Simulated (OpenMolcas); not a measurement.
**Pr³⁺ complex: multiconfigurational calculation**

System: Pr³⁺ with 8 ligands (F; cube, 2.53 Å), neutralised by 8 outer point charges of +0.62 e, whose field is part of the energies.
Method: state-averaged CASSCF, active space 2 electrons in the shell 4f, basis ANO-RCC-VDZP on the metal and ANO-RCC-VDZP on the ligands, DKH2 scalar Hamiltonian, spin-orbit coupling by RASSI with atomic mean-field integrals (OpenMolcas).

## Log (extracts)
```
--- SEWARD ---
Basis set label: PR.ANO-RCC...7S6P4D2F1G.

      Electronic valence basis set:
      ------------------
      Associated Effective Charge  59.000000 au
      Associated Actual Charge     59.000000 au
      Nuclear Model: Point charge

      Shell  nPrim  nBasis  Cartesian Spherical Contaminant
         s      25       7        X
         p      22       6        X
         d      15       4                 X
         f      11       2                 X
         g       4       1                 X
                  Relativistic Douglas-Kroll-Hess integrals:
                    - DKH order of Hamiltonian: 2
                    - DKH order of Properties : 0
                  Atomic mean-field integrals
--- RASSCF ---
Wave function specifications:
      -----------------------------

      Number of closed shell electrons         134
      Number of electrons in active shells       2
      Max number of holes in RAS1 space          0
      Max nr of electrons in RAS3 space          0
      Number of inactive orbitals               67
      Number of active orbitals                  7
      Number of secondary orbitals             106
      Spin quantum number                      1.0
      State symmetry                             1
Orbital specifications:
      -----------------------

      Symmetry species                           1   2
                                                ag  au
      Frozen orbitals                            0   0
      Inactive orbitals                         35  32
      Active orbitals                            0   7
      RAS1 orbitals                              0   0
      RAS2 orbitals                              0   7
      RAS3 orbitals                              0   0
      Secondary orbitals                        57  49
      Deleted orbitals                           0   0
      Number of basis functions                 92  88
      Number of CSFs                            21
      Number of root(s) required                21
      Iter CI   SX   CI       RASSCF       Energy    max ROT     max BLB   max BLB  Level Ln srch  Step   QN
          iter iter root      energy       change     param      element    value   shift minimum  type update
 Nr of preliminary CI iterations:   1
      Total energies have been shifted. Add               -10000.00 au
        1   1    9    0   -26.81952429    0.00E+00   6.05E-02   22  65 2 -3.59E-01*  0.73   0.00    SX    NO
        2   1   10    0   -27.81601369   -9.96E-01* -1.36E-02   17  56 2 -6.23E-02*  0.89   0.00    SX    NO
        3   1    9    0   -27.88132792   -6.53E-02* -6.20E-03   29  80 2  4.16E-02*  0.93   0.00    SX    NO
        4   1    8    0   -27.89262285   -1.13E-02* -3.79E-03   14  53 2  1.51E-02*  0.94   0.00    SX    NO
        5   1    8    0   -27.89631352   -3.69E-03*  5.22E-03   30  36 1 -8.13E-03*  0.95   2.48    LS   YES
        6   1    8    0   -27.89835320   -2.04E-03* -9.09E-04   29  80 2 -4.95E-03*  0.96   1.07    QN   YES
        7   1    7    0   -27.89859898   -2.46E-04* -8.39E-04   29  80 2 -3.17E-03*  0.96   1.94    LS   YES
        8   1    8    0   -27.89867389   -7.49E-05* -6.04E-04   14  53 2 -1.64E-03*  0.96   1.01    QN   YES
        9   1    7    0   -27.89870412   -3.02E-05* -3.13E-04   12  52 2 -6.30E-04*  0.96   1.52    QN   YES
       10   1    6    0   -27.89871402   -9.90E-06*  1.35E-04   29  80 2  4.96E-04*  0.96   1.32    QN   YES
       11   1    6    0   -27.89871597   -1.95E-06* -6.65E-05   14  53 2  2.00E-04*  0.96   1.34    QN   YES
       12   1    5    0   -27.89871629   -3.21E-07* -3.18E-05   10  47 2  6.45E-05   0.96   1.26    QN   YES
       13   1    5    0   -27.89871632   -3.08E-08* -4.76E-05   29  80 2 -2.16E-05   0.96   2.50    LS   YES
       14   1    6    0   -27.89871628    3.61E-08* -2.79E-05   14  53 2 -5.94E-05   0.96   0.16    LS   YES
       15   1    5    0   -27.89871631   -3.36E-08* -1.27E-05   14  53 2 -3.61E-05   0.96   1.26    QN   YES
       16   1    4    0   -27.89871632   -3.73E-09  -1.90E-05   14  53 2 -7.80E-06   0.96   2.50    LS   YES
      Convergence after 16 iterations
       17   1    4    0   -27.89871631    6.75E-09  -1.90E-05   14  53 2  3.46E-05   0.96   2.50    LS   YES
      Natural orbitals and occupation numbers for root  1
      sym 2:   0.588129  -0.000000   0.588129   0.019784   0.019784   0.392087   0.392087
      Natural orbitals and occupation numbers for root  2
      sym 2:   0.000598   0.000000   0.482131   0.517271   0.482131   0.000598   0.517271
      Natural orbitals and occupation numbers for root  3
      sym 2:   0.598247   0.000000   0.376115   0.598247   0.025638   0.025638   0.376115
::    RASSCF root number  1 Total energy: -10027.92683745
::    RASSCF root number  2 Total energy: -10027.92683745
::    RASSCF root number  3 Total energy: -10027.92683745
::    RASSCF root number  4 Total energy: -10027.92682847
::    RASSCF root number  5 Total energy: -10027.92682847
::    RASSCF root number  6 Total energy: -10027.92539577
::    RASSCF root number  7 Total energy: -10027.92539577
::    RASSCF root number  8 Total energy: -10027.92539577
::    RASSCF root number  9 Total energy: -10027.92442602
::    RASSCF root number 10 Total energy: -10027.92442602
::    RASSCF root number 11 Total energy: -10027.92442602
::    RASSCF root number 12 Total energy: -10027.90024640
::    RASSCF root number 13 Total energy: -10027.89850979
::    RASSCF root number 14 Total energy: -10027.89850979
::    RASSCF root number 15 Total energy: -10027.89850979
::    RASSCF root number 16 Total energy: -10027.89826574
::    RASSCF root number 17 Total energy: -10027.89826574
::    RASSCF root number 18 Total energy: -10027.89826574
::    RASSCF root number 19 Total energy: -10027.79961163
::    RASSCF root number 20 Total energy: -10027.79961163
::    RASSCF root number 21 Total energy: -10027.79961163
--- RASSCF ---
Wave function specifications:
      -----------------------------

      Number of closed shell electrons         134
      Number of electrons in active shells       2
      Max number of holes in RAS1 space          0
      Max nr of electrons in RAS3 space          0
      Number of inactive orbitals               67
      Number of active orbitals                  7
      Number of secondary orbitals             106
      Spin quantum number                      0.0
      State symmetry                             1
Orbital specifications:
      -----------------------

      Symmetry species                           1   2
                                                ag  au
      Frozen orbitals                            0   0
      Inactive orbitals                         35  32
      Active orbitals                            0   7
      RAS1 orbitals                              0   0
      RAS2 orbitals                              0   7
      RAS3 orbitals                              0   0
      Secondary orbitals                        57  49
      Deleted orbitals                           0   0
      Number of basis functions                 92  88
      Number of CSFs                            28
      Number of root(s) required                28
      Iter CI   SX   CI       RASSCF       Energy    max ROT     max BLB   max BLB  Level Ln srch  Step   QN
          iter iter root      energy       change     param      element    value   shift minimum  type update
 Nr of preliminary CI iterations:   1
        1   1    0    0-10027.83519561    0.00E+00   0.00E+00   35  42 2 -5.04E-03*  0.00   0.00    SX    NO
      Natural orbitals and occupation numbers for root  1
      sym 2:   0.136037   0.030690   0.687990  -0.000000   0.908089   0.061932   0.175261
      Natural orbitals and occupation numbers for root  2
      sym 2:   0.199928  -0.000000   0.088579   0.199083   0.050056   1.041628   0.420727
      Natural orbitals and occupation numbers for root  3
      sym 2:   0.645400   0.838683   0.011725   0.002494   0.118105   0.009455   0.374138
::    RASSCF root number  1 Total energy: -10027.89611994
::    RASSCF root number  2 Total energy: -10027.89611994
::    RASSCF root number  3 Total energy: -10027.89544630
::    RASSCF root number  4 Total energy: -10027.89544630
::    RASSCF root number  5 Total energy: -10027.89544630
::    RASSCF root number  6 Total energy: -10027.89466597
::    RASSCF root number  7 Total energy: -10027.89466596
::    RASSCF root number  8 Total energy: -10027.89466596
::    RASSCF root number  9 Total energy: -10027.89265101
::    RASSCF root number 10 Total energy: -10027.83179519
::    RASSCF root number 11 Total energy: -10027.83179519
::    RASSCF root number 12 Total energy: -10027.82983473
::    RASSCF root number 13 Total energy: -10027.82983473
::    RASSCF root number 14 Total energy: -10027.82983473
::    RASSCF root number 15 Total energy: -10027.81154681
::    RASSCF root number 16 Total energy: -10027.81154681
::    RASSCF root number 17 Total energy: -10027.81153475
::    RASSCF root number 18 Total energy: -10027.81153475
::    RASSCF root number 19 Total energy: -10027.81153475
::    RASSCF root number 20 Total energy: -10027.81151262
::    RASSCF root number 21 Total energy: -10027.80918904
::    RASSCF root number 22 Total energy: -10027.80918904
::    RASSCF root number 23 Total energy: -10027.80918904
::    RASSCF root number 24 Total energy: -10027.80906074
::    RASSCF root number 25 Total energy: -10027.80906074
::    RASSCF root number 26 Total energy: -10027.80906074
::    RASSCF root number 27 Total energy: -10027.80861892
::    RASSCF root number 28 Total energy: -10027.64457756
--- RASSI ---
SPIN-FREE ENERGIES:
  (Shifted by EMIN (a.u.) =     -10027.9268374496)

 SF State       Relative EMIN(au)   Rel lowest level(eV)    D:o, cm**(-1)

     1             0.0000000000        0.0000000000              0.0000
     2             0.0000000000        0.0000000000              0.0000
     3             0.0000000000        0.0000000000              0.0000
     4             0.0000089818        0.0002444062              1.9713
     5             0.0000089818        0.0002444062              1.9713
     6             0.0014416786        0.0392300720            316.4119
     7             0.0014416786        0.0392300720            316.4119
     8             0.0014416786        0.0392300720            316.4119
     9             0.0024114298        0.0656183471            529.2477
    10             0.0024114298        0.0656183471            529.2477
    11             0.0024114298        0.0656183471            529.2477
    12             0.0265910545        0.7235794541           5836.0619
    13             0.0283276594        0.7708348801           6217.2026
    14             0.0283276594        0.7708348801           6217.2026
    15             0.0283276594        0.7708348801           6217.2026
    16             0.0285717085        0.7774757965           6270.7652
    17             0.0285717085        0.7774757965           6270.7652
    18             0.0285717085        0.7774757965           6270.7652
    22             0.0307175580        0.8358673344           6741.7247
    23             0.0307175580        0.8358673344           6741.7247
    24             0.0313912007        0.8541980882           6889.5722
    25             0.0313912007        0.8541980882           6889.5722
    26             0.0313912007        0.8541980882           6889.5722
    27             0.0321715360        0.8754320924           7060.8360
    28             0.0321715360        0.8754320924           7060.8360
    29             0.0321715360        0.8754320924           7060.8360
    30             0.0341864929        0.9302618617           7503.0679
    31             0.0950423139        2.5862331126          20859.3768
    32             0.0950423139        2.5862331126          20859.3768
    33             0.0970027735        2.6395799353          21289.6479
    34             0.0970027735        2.6395799353          21289.6479
    35             0.0970027735        2.6395799353          21289.6479
    36             0.1152906913        3.1372195312          25303.3820
    37             0.1152906913        3.1372195312          25303.3820
    38             0.1153027527        3.1375477401          25306.0292
    39             0.1153027527        3.1375477401          25306.0292
    40             0.1153027527        3.1375477401          25306.0292
    41             0.1153248828        3.1381499291          25310.8861
    42             0.1176484595        3.2013776722          25820.8523
    43             0.1176484595        3.2013776722          25820.8523
Eigenvalues of complex Hamiltonian:
   -----------------------------------
  (Shifted by EMIN (a.u.) =     -10027.9268374496)

 SO State       Relative EMIN(au)   Rel lowest level(eV)    D:o, cm**(-1)

     1            -0.0120348141        0.0000000000              0.0000
     2            -0.0120348140        0.0000000013              0.0000
     3            -0.0120348140        0.0000000007              0.0000
     4            -0.0108381729        0.0325622652            262.6324
     5            -0.0106651006        0.0372718024            300.6174
     6            -0.0106651007        0.0372718008            300.6173
     7            -0.0106651006        0.0372718014            300.6174
     8            -0.0104929651        0.0419558473            338.3967
     9            -0.0104929651        0.0419558478            338.3967
    10            -0.0013399527        0.2910220035           2347.2508
    11            -0.0013399526        0.2910220062           2347.2508
    12            -0.0013399525        0.2910220090           2347.2508
    13            -0.0012972242        0.2921847058           2356.6286
    14            -0.0012972242        0.2921847057           2356.6286
    15            -0.0003976715        0.3166627801           2554.0576
    16            -0.0003976716        0.3166627787           2554.0576
    17            -0.0003976715        0.3166627817           2554.0576
    18            -0.0002908514        0.3195695031           2577.5019
    19            -0.0002908514        0.3195695037           2577.5019
    20            -0.0002908514        0.3195695043           2577.5019
    21             0.0092662792        0.5796322752           4675.0496
    22             0.0092714056        0.5797717729           4676.1747
    23             0.0092714056        0.5797717731           4676.1747
    24             0.0092714056        0.5797717734           4676.1747
    25             0.0094897058        0.5857120229           4724.0861
    26             0.0094897059        0.5857120264           4724.0861
    27             0.0094897060        0.5857120292           4724.0861
    28             0.0106037242        0.6160260087           4968.5848
    29             0.0106037242        0.6160260083           4968.5848
    30             0.0109226473        0.6247043492           5038.5804
    31             0.0109226474        0.6247043508           5038.5804
    32             0.0109226474        0.6247043501           5038.5804
    33             0.0113394703        0.6360466807           5130.0624
    34             0.0195308669        0.8589459384           6927.8662
    35             0.0195308670        0.8589459405           6927.8662
    36             0.0195308670        0.8589459396           6927.8662
    37             0.0200290657        0.8725026178           7037.2082
    38             0.0200290657        0.8725026177           7037.2082
    39             0.0255006203        1.0213912019           8238.0756
    40             0.0255006203        1.0213912025           8238.0756
    41             0.0255006203        1.0213912023           8238.0756
Weights of the five most important spin-orbit-free states for each spin-orbit state.

 SO State  Total energy (au)           Spin-free states, spin, and weights
 -------------------------------------------------------------------------------------------------------
    1        -0.012035       1 1.0  0.3231    5 1.0  0.2267    2 1.0  0.2003    4 1.0  0.1502    3 1.0  0.0475
    2        -0.012035       3 1.0  0.3294    5 1.0  0.2318    2 1.0  0.2053    4 1.0  0.1450    1 1.0  0.0362
    3        -0.012035       4 1.0  0.2701    1 1.0  0.2116    3 1.0  0.1940    2 1.0  0.1654    5 1.0  0.1068
    4        -0.010838       8 1.0  0.2618    6 1.0  0.2618    7 1.0  0.2618    2 1.0  0.0638    3 1.0  0.0638
    5        -0.010665       9 1.0  0.1810    7 1.0  0.1592    8 1.0  0.1581   10 1.0  0.1200    4 1.0  0.1046
    6        -0.010665      11 1.0  0.2113    6 1.0  0.1583    7 1.0  0.1561    4 1.0  0.1375   10 1.0  0.0774
    7        -0.010665       6 1.0  0.1590    8 1.0  0.1563   10 1.0  0.1544    5 1.0  0.1389    9 1.0  0.1077
    8        -0.010493       9 1.0  0.2463   11 1.0  0.1788    7 1.0  0.1309    2 1.0  0.1198    8 1.0  0.0740
    9        -0.010493      10 1.0  0.2614   11 1.0  0.1484    6 1.0  0.1181    8 1.0  0.0995    3 1.0  0.0973
   10        -0.001340       4 1.0  0.2882    5 1.0  0.1794    8 1.0  0.1242    7 1.0  0.1239    2 1.0  0.1021
   11        -0.001340       5 1.0  0.3363    4 1.0  0.1313    6 1.0  0.1239    8 1.0  0.1221    1 1.0  0.1021
   12        -0.001340       4 1.0  0.2819    5 1.0  0.1857    6 1.0  0.1241    7 1.0  0.1222    2 1.0  0.1021
```

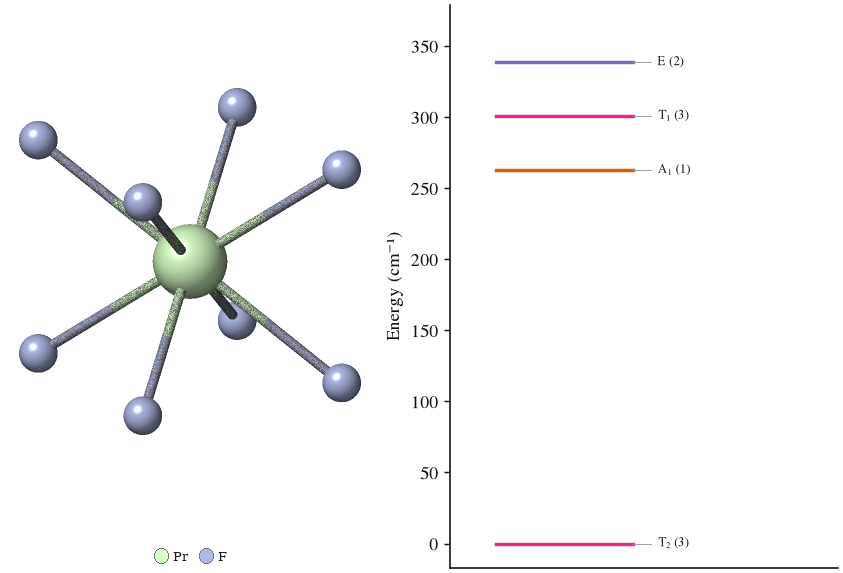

Fig. 1: Pr³⁺ (4f²) with 8 ligands, F⁻, at 2.53 Å (arrangement: cube, Oh), neutralised by outer point charges of +0.62 e, and its levels. Labels give the representation in O, Td, D4 or D3 as the site allows (double group for half-integer spin) where it could be assigned and, in brackets, the degeneracy; spin-free states, where drawn, share the zero of the spin-orbit levels. The ground level is T₂, 3-fold degenerate, 98 % from states of spin multiplicity 3 (of the 28 states of multiplicity 1, 27 enter the spin-orbit step), effective J = 4.01, with |mJ| = 3 the largest share (58 %). The next level lies at 263 cm⁻¹ (A₁). The lowest J multiplet spreads over 338 cm⁻¹. The active orbitals hold 99 to 100 % metal character (Löwdin), and the Mulliken charge of the metal is +2.54.

## Input
```
&GATEWAY
Coord
9

Pr 0.0 0.0 0.0
F 1.460696 1.460696 1.460696
F 1.460696 1.460696 -1.460696
F 1.460696 -1.460696 1.460696
F 1.460696 -1.460696 -1.460696
F -1.460696 1.460696 1.460696
F -1.460696 1.460696 -1.460696
F -1.460696 -1.460696 1.460696
F -1.460696 -1.460696 -1.460696
Basis=Pr.ANO-RCC-VDZP,F.ANO-RCC-VDZP
Group=XYZ
NoMove
AngMom=0.0 0.0 0.0
AMFI
RICD
XField
4 Angstrom 0
3.308217 3.308217 3.308217 0.625000
3.308217 3.308217 -3.308217 0.625000
3.308217 -3.308217 3.308217 0.625000
3.308217 -3.308217 -3.308217 0.625000
&SEWARD
&RASSCF
FileOrb=start.orb
Symmetry=1
Spin=3
nActEl=2 0 0
Inactive=35 32
Ras2=0 7
CIRoot=21 21 1
SDav=21
CIMx=300
Iter=150 100
PrWF=0.3
OrbListing=Nothing
MaxOrb=0
LevShft=1.0
>>> COPY $Project.JobIph JOB001
&RASSCF
FileOrb=start.orb
Symmetry=1
Spin=1
nActEl=2 0 0
Inactive=35 32
Ras2=0 7
CIRoot=28 28 1
SDav=28
CIMx=300
Iter=150 100
PrWF=0.3
OrbListing=Nothing
MaxOrb=0
CIOnly
LevShft=1.0
>>> COPY $Project.JobIph JOB002
&RASSI
NrOfJobIphs=2 21 27
1 2 3 4 5 6 7 8 9 10 11 12 13 14 15 16 17 18 19 20 21
1 2 3 4 5 6 7 8 9 10 11 12 13 14 15 16 17 18 19 20 21 22 23 24 25 26 27
IphNames
JOB001
JOB002
EJob
SpinOrbit
DIPRint=1.0
SOCoupling=1000.0
Subsets=2
Property=9
'ANGMOM' 1 'ANGMOM' 2 'ANGMOM' 3 'MLTPL  1' 1 'MLTPL  1' 2 'MLTPL  1' 3
'AMFI' 1 'AMFI' 2 'AMFI' 3
SOProperty=3
'ANGMOM' 1 'ANGMOM' 2 'ANGMOM' 3
```

The file start.orb holds starting orbitals from an earlier step. A driver script formed the levels outside the program, from RASSI's spin-orbit matrix and the active-space energies, averaged over the components of each term or state.

Command:
```bash
OMP_NUM_THREADS=1 MOLCAS_MEM=2457 MOLCAS_PROJECT=a pymolcas a.inp > a.log  # once for each step of the input, in one work folder
```

## Key numbers

| quantity | value |
| --- | --- |
| outcome | converged |
| energy of the lowest spin-free term | −10027.92684 hartree |
| energy of the lowest spin-orbit level | −10027.93887 hartree |
| largest spread among components of a term | 0.0 cm⁻¹ |
| hardware | 1 thread of Arm Neoverse V1, 24 GiB of memory available, shared host |
| wall time | 39 s |
| peak memory | 0.6 GiB |

## Notes

Without dynamic correlation the splittings between terms come out too large, often by 20 to 50 %. Limits: distances are set from ionic radii, not optimised.
